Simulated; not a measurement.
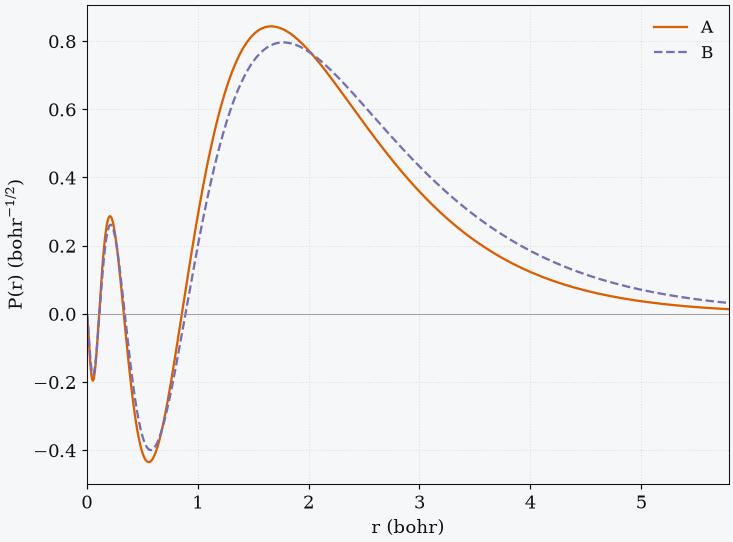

Two nuclei with the same 54 electrons, [Xe], were computed: Ba²⁺; Cs⁺. Computed with the in-house radial solver: scalar-relativistic Kohn-Sham, LDA (Slater exchange, Perdew-Wang correlation), spin-polarised, spherical densities, finite nucleus.

The plot shows P(r) = r R(r) of the 5p down orbital in both runs (large components where relativistic).

Q: Assign A and B.

Answer: A is Ba²⁺ (⟨r⟩ = 1.89 bohr, eigenvalue −31.1 eV); B is Cs⁺ (⟨r⟩ = 2.07 bohr, eigenvalue −18.8 eV). The larger nuclear charge pulls the orbital in.

Run times: of two timed runs behind this, the shorter took 9.6 s of wall time and the longer 13 s, on one thread (processor not recorded).
